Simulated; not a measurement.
# States layer by layer in Li/Ta(110)

The density of states of Li/Ta(110), projected onto the atoms of each layer (PBE, 6 × 6 k-points in the plane). Symbols along the top name the layers, the dashed line is the Fermi level. The brightest or darkest 1 % of values share one colour.

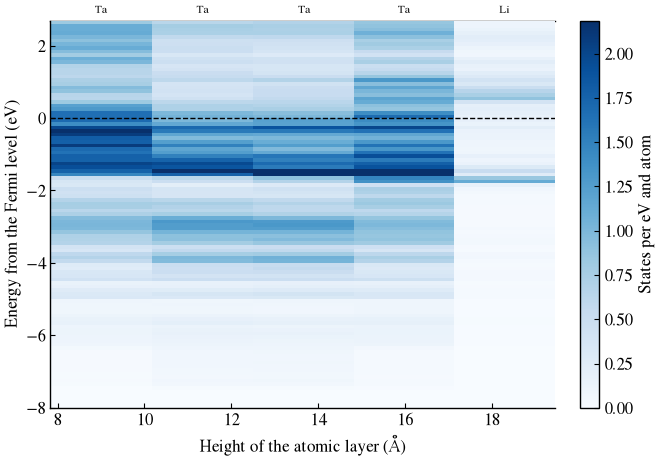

The filled Li states in this window gather around −1.4 eV: 65 % of them lie within 0.75 eV of it. Within 1 eV of the Fermi level the Ta layer at 9.0 Å has the most states, 1.45 per eV and atom, and the Li layer at 18.3 Å the fewest, 0.28. There is one Li atom to 15.5 Å² of surface. Li sits on the upper face alone, in hollows; whether it would rather sit elsewhere isn't told here. The lower face is bare. Only some of the empty bands were computed, so the map stops below the last of them and may lack states near its top. Spin–orbit coupling is left out.

Cost of the run (relaxation of atoms and DOS, PBE, LiTa8, 18 atoms, k-mesh 6×6×1, cutoff 420 eV): 9.6 min of wall time on 4 threads of Arm Neoverse V1, shared host.
